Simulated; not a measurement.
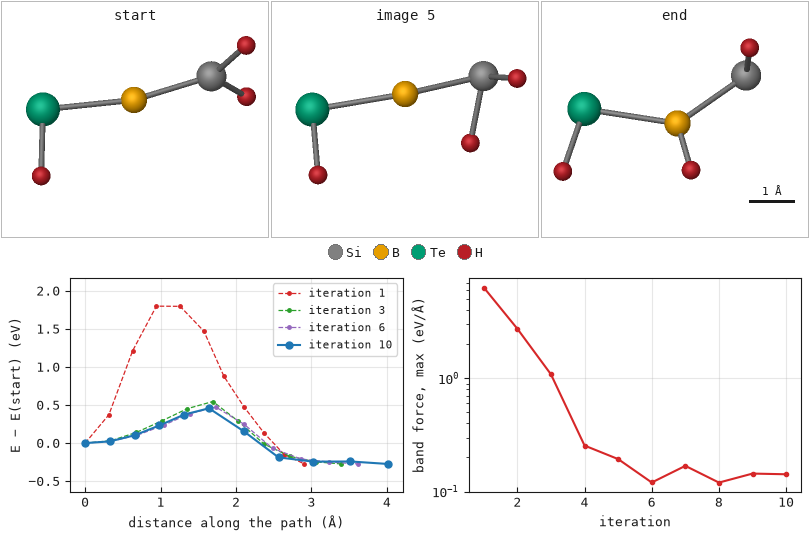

A search for the minimum-energy path of BSiH3Te by the nudged elastic band. Images are numbered from 0 (start) to 10 (end). The plot follows the band through its iterations. A ball-and-stick model, seen from a free direction.

Theory: UKS PBE0/def2-SVP. Settings: 9 movable images; climbing image; force threshold 0.05 eV/Å; iteration limit 10; starting path through a guess of the saddle point.

> Judge this run.

The result isn't final. The band hadn't converged when the run stopped after 10 iterations. The largest component of the band force went from 6.3 to 0.14 eV/Å. The barrier read from it is provisional, though the highest image hardly moved in the last two iterations. The iteration limit was low. The first iteration put the highest image at 1.80 eV. Forward barrier 0.46 eV, backward barrier 0.73 eV, with image 5 at the top; the reaction energy is −0.27 eV.

Time and hardware: the PBE0/def2-SVP path search behind this (6 atoms in its input) lasted 2.9 min of wall time on 2 threads of Intel Xeon Platinum 8488C (Sapphire Rapids), with a peak memory of 0.23 GiB. The host was shared, and the program was a development build.
